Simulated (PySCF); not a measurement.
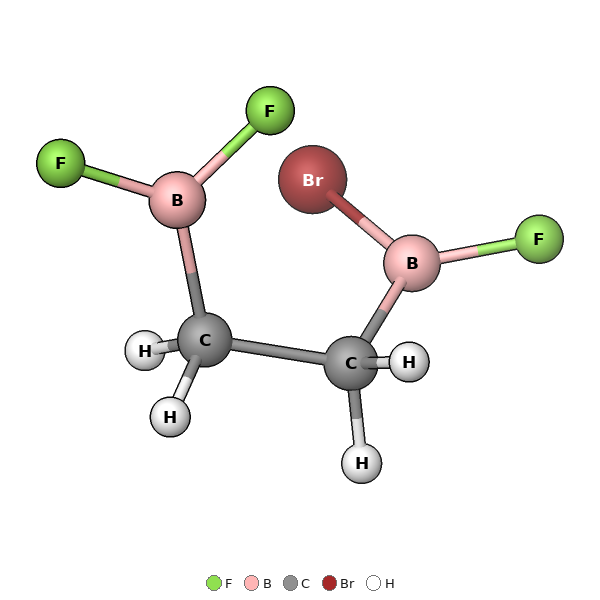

Computed geometry: GFN2-xTB optimisation. No frequency run is at hand to confirm it as a minimum. Method: ωB97X-D/def2-SVPD, gas phase (PySCF 2.14.0). Excitations: vertical, linear response.

Computed properties:

The species is C₂H₄B₂BrF₃ (`FB(F)CCB(F)Br`).
- dipole moment: 2.38 D
- HOMO energy (Kohn–Sham orbital): −10.68 eV
- LUMO energy (Kohn–Sham orbital): 0.99 eV
- HOMO–LUMO gap: 11.66 eV
- mean static polarisability: 69.0 bohr³
- lowest vertical singlet excitation: 6.52 eV
- its oscillator strength: 0.000
- brightest of the 8 lowest singlets: 7.47 eV
- its oscillator strength: 0.11

The geometry is semi-empirical. Around B, Br such bond lengths and angles can be off by a tenth of an ångström or more and by several degrees, and values that hang on the shape move with them.

Run time: the TDDFT wB97X-D/def2-SVPD run behind this (12 atoms in its input) took 1.7 min of wall time on one thread of Arm Neoverse N1, with a peak memory of 1 GiB. The host was shared with other jobs, which can slow a run.
